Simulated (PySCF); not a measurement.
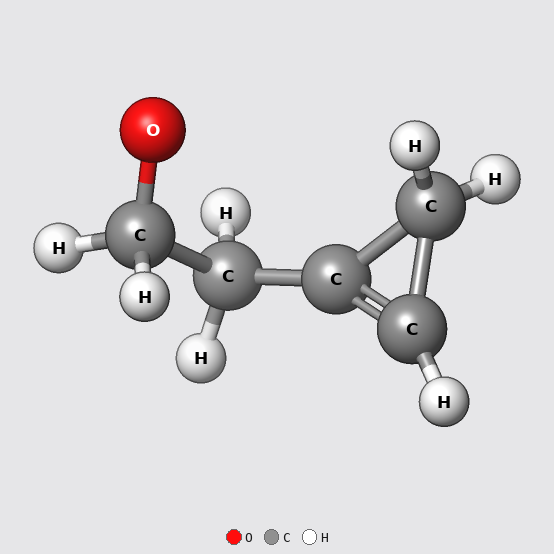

The species is neutral and a spin doublet. Computed geometry: GFN2-xTB optimisation. No frequency run is at hand to confirm it as a minimum. Level of theory: UKS B3LYP, pcH-1 on C H O, non-relativistic (PySCF 2.14.0).

What does the calculation give?

The species is C₅H₇O (`[O]CCC1=CC1`).
- ⟨S²⟩ of the determinant: 0.756
- isotropic g value: 2.02061

The run warned: orbitally degenerate or nearly so: second-order g, spin-orbit hyperfine and D do not apply.

Time and hardware: the PySCF run behind this (13 atoms in its input) took 37 s of wall time on one thread of Arm Neoverse V2, with a peak memory of 0.87 GiB. The host was shared with other jobs.
